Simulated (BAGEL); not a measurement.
# GeN2H4 (SMILES [NH2][Ge][NH2]) at B3LYP/6-31G(d) (density fitting with qzvpp-jkfit, spherical functions)

What is the energy change on altering one bond length of GeN2H4 at B3LYP/6-31G* (density fitting with qzvpp-jkfit, spherical functions)? 

The calculation is run with BAGEL 1.2.2.

5 further runs of the same task are left out: 4 that didn't finish, 1 set aside as unsound or not needed.

### Step 1. The system as given

The species is GeN2H4 (7 atoms), meant as a singlet with charge 0. As SMILES, `[NH2][Ge][NH2]`. The coordinates come from a PBE0-D4/def2-TZVP relaxation. This is one conformer, not always the lowest.

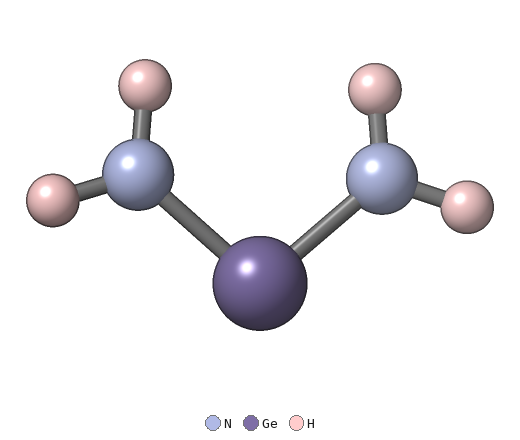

The structure, seen from a chosen angle (nitrogen light blue, germanium purple, hydrogen pink).

### Step 2. A single-point energy at B3LYP/6-31G(d) (density fitting with qzvpp-jkfit, spherical functions)

Contents of input.json:

```json
{ "bagel": [

{
  "title": "molecule",
  "basis": "6-31gs.json",
  "df_basis": "qzvpp-jkfit",
  "angstrom": true,
  "geometry": [
    { "atom": "N", "xyz": [      -1.179700,       0.092100,      -0.683900 ] },
    { "atom": "Ge", "xyz": [      -0.069700,      -1.237600,      -0.102500 ] },
    { "atom": "N", "xyz": [       1.194700,      -0.165000,       0.665000 ] },
    { "atom": "H", "xyz": [      -2.029900,      -0.124000,      -1.176400 ] },
    { "atom": "H", "xyz": [      -1.047800,       1.084700,      -0.566600 ] },
    { "atom": "H", "xyz": [       1.191600,       0.842500,       0.702200 ] },
    { "atom": "H", "xyz": [       2.002000,      -0.560700,       1.116500 ] }
  ]
},

{ "title": "ks", "xc_func": "b3lyp" },

{ "title": "print", "file": "orbitals.molden", "orbitals": true }

]}
```

The basis set 6-31G* is read from a file made from the Basis Set Exchange's data (not shown).

Started as:

```console
$ BAGEL_NUM_THREADS=1 BAGEL input.json > input.out
```

The log of the run:

```text
* using 1 threads per process

  ===============================================================
  ===============================================================

  *** Geometry ***

  { "atom" : "N", "xyz" : [     -2.229310,      0.174044,     -1.292384 ] },
  { "atom" : "Ge", "xyz" : [     -0.131714,     -2.338725,     -0.193697 ] },
  { "atom" : "N", "xyz" : [      2.257656,     -0.311805,      1.256668 ] },
  { "atom" : "H", "xyz" : [     -3.835955,     -0.234326,     -2.223074 ] },
  { "atom" : "H", "xyz" : [     -1.980055,      2.049786,     -1.070719 ] },
  { "atom" : "H", "xyz" : [      2.251798,      1.592094,      1.326966 ] },
  { "atom" : "H", "xyz" : [      3.783232,     -1.059569,      2.109879 ] },

  Number of auxiliary basis functions:      492

  Since a DF basis is specified, we compute 2- and 3-index integrals:
    o Being stored without compression. Storage requirement is 0.018 GB

  Number of basis functions:       68
  Number of electrons      :       50

    * METHOD: MOLECULE                             0.60

  *** Kohn-Sham DFT ***

    * Removing 11504 points whose weight is below 1.00e-10
    * Grid points: 92838

  === Nuclear Repulsion ===
   186.5224195989

       - DIIS with orbital gradients will be used.

  === KS iteration (b3lyp / 6-31gs.json) ===
      0      -2093.50167336          0.11010667           0.74
      1      -1905.63326478          0.25666062           0.47
      2      -2093.92822167          0.12250920           0.44
      3      -2097.33520808          0.24033173           0.42
      4      -2101.39508063          0.21643184           0.40
      5      -2102.13703925          0.20813549           0.40
      6      -2102.74415631          0.21100700           0.39
      7      -2102.67108456          0.21145477           0.40
      8      -2100.17647041          0.16818227           0.38
      9      -2185.78605767          0.06995036           0.40
     10      -2144.30759192          0.36396518           0.40
     11      -2166.42572918          0.34561969           0.38
     12      -2165.91407805          0.34930198           0.42
     13      -2185.47965395          0.14605278           0.38
     14      -2184.13407383          0.08671646           0.38
     15      -2184.54340750          0.08821343           0.46
     16      -2188.66194972          0.00731058           0.44
     17      -2188.68851565          0.00268900           0.40
     18      -2188.68878718          0.00244907           0.38
     19      -2188.69073494          0.00051056           0.38
     20      -2188.69081589          0.00011087           0.40
     21      -2188.69082132          0.00003728           0.39
     22      -2188.69082162          0.00001386           0.43
     23      -2188.69082169          0.00000089           0.41
     24      -2188.69082169          0.00000061           0.38
     25      -2188.69082169          0.00000065           0.41
     26      -2188.69082169          0.00000010           0.41
     27      -2188.69082169          0.00000006           0.37
     28      -2188.69082169          0.00000001           0.38
    * SCF iteration converged.

    * Permanent dipole moment:
           (   -0.045776,    -0.740578,    -0.060583) a.u.

    * METHOD: KS                                  12.75

    * METHOD: PRINT                                0.01

  ===============================================================
```

Run time: 14 s. Hardware: 1 thread of Intel Xeon Platinum 8259CL at 2.50GHz (Skylake/Cascade Lake), shared host; peak memory 0.34 GiB.

### Step 3. The distorted shape

Contents of job.json:

```json
{ "bagel" : [

{
  "title" : "molecule",
  "basis" : "6-31gs.json",
  "df_basis" : "qzvpp-jkfit",
  "angstrom" : "true",
  "geometry" : [
    { "atom" : "N", "xyz" : [   -1.178150,   -0.411663,   -0.702500 ] },
    { "atom" : "Ge", "xyz" : [   -0.068150,   -1.741363,   -0.121100 ] },
    { "atom" : "N", "xyz" : [    1.196250,   -0.668763,    0.646400 ] },
    { "atom" : "H", "xyz" : [   -2.028350,   -0.627763,   -1.195000 ] },
    { "atom" : "H", "xyz" : [   -1.046250,    0.580937,   -0.585200 ] },
    { "atom" : "H", "xyz" : [    1.191600,    0.842500,    0.702200 ] },
    { "atom" : "H", "xyz" : [    2.003550,   -1.064463,    1.097900 ] }
  ]
},
{ "title" : "ks", "xc_func" : "b3lyp" },
{ "title" : "print", "file" : "orbitals.molden", "orbitals" : "true" }

]}
```

The basis set 6-31G* is read from a file made from the Basis Set Exchange's data (not shown).

Started as:

```console
$ BAGEL_NUM_THREADS=1 BAGEL job.json > job.out
```

The log of the run:

```text
* using 1 threads per process

  ===============================================================
  ===============================================================

  *** Geometry ***

  { "atom" : "N", "xyz" : [     -2.226381,     -0.777930,     -1.327533 ] },
  { "atom" : "Ge", "xyz" : [     -0.128785,     -3.290699,     -0.228846 ] },
  { "atom" : "N", "xyz" : [      2.260585,     -1.263779,      1.221519 ] },
  { "atom" : "H", "xyz" : [     -3.833026,     -1.186300,     -2.258223 ] },
  { "atom" : "H", "xyz" : [     -1.977126,      1.097812,     -1.105868 ] },
  { "atom" : "H", "xyz" : [      2.251798,      1.592094,      1.326966 ] },
  { "atom" : "H", "xyz" : [      3.786161,     -2.011544,      2.074730 ] },

  Number of auxiliary basis functions:      492

  Since a DF basis is specified, we compute 2- and 3-index integrals:
    o Being stored without compression. Storage requirement is 0.018 GB

  Number of basis functions:       68
  Number of electrons      :       50

    * METHOD: MOLECULE                             0.40

  *** Kohn-Sham DFT ***

    * Removing 10913 points whose weight is below 1.00e-10
    * Grid points: 93429

  === Nuclear Repulsion ===
   184.2028221398

       - DIIS with orbital gradients will be used.

  === KS iteration (b3lyp / 6-31gs.json) ===
      0      -2094.09782440          0.10904451           0.40
      1      -1906.80308418          0.25711234           0.43
      2      -2094.57795133          0.12198930           0.37
      3      -2097.50444592          0.24325651           0.37
      4      -2101.91510791          0.21708068           0.37
      5      -2101.80654477          0.21072178           0.46
      6      -2102.84007532          0.20911551           0.39
      7      -2101.78901780          0.21737502           0.38
      8      -2100.94708349          0.16886554           0.37
      9      -2186.58221080          0.07762665           0.38
     10      -2185.57409623          0.14086472           0.37
     11      -2186.71830563          0.11147239           0.41
     12      -2187.59270199          0.07462820           0.38
     13      -2188.52921285          0.01448128           0.38
     14      -2188.60491259          0.00405287           0.37
     15      -2188.60915111          0.00217525           0.37
     16      -2188.61125610          0.00046962           0.37
     17      -2188.61132268          0.00010572           0.38
     18      -2188.61132656          0.00002525           0.37
     19      -2188.61132678          0.00001122           0.37
     20      -2188.61132682          0.00000310           0.37
     21      -2188.61132682          0.00000077           0.37
     22      -2188.61132683          0.00000032           0.37
     23      -2188.61132683          0.00000006           0.37
     24      -2188.61132683          0.00000001           0.37
     25      -2188.61132683          0.00000001           0.37
    * SCF iteration converged.

    * Permanent dipole moment:
           (    0.067736,    -0.553196,     0.011842) a.u.

    * METHOD: KS                                  10.48

    * METHOD: PRINT                                0.01

  ===============================================================
```

It took 11 s on 1 thread of Intel Xeon Platinum 8259CL at 2.50GHz (Skylake/Cascade Lake), shared host; peak memory 0.34 GiB.

### Step 4. Outcome

At B3LYP/6-31G* (density fitting with qzvpp-jkfit, spherical functions):

| quantity | value |
| --- | --- |
| first shape: total energy | -2188.69082 Eh |
| first shape: dipole moment | 1.89 D |
| first shape: HOMO energy | -6.30 eV |
| first shape: LUMO energy | -0.53 eV |
| first shape: HOMO–LUMO gap | 5.78 eV |
| distorted shape: total energy | -2188.61133 Eh |
| distorted shape: dipole moment | 1.42 D |
| distorted shape: HOMO energy | -6.23 eV |
| distorted shape: LUMO energy | -1.18 eV |
| distorted shape: HOMO–LUMO gap | 5.06 eV |
| energy change with the N3–H6 bond stretched from 1.008 to 1.512 Å | 2.163 eV |

With the N3–H6 bond stretched from 1.008 to 1.512 Å the energy rises by 2.16 eV (209 kJ/mol). The first shape isn't relaxed at this level, so the change isn't measured from a minimum.
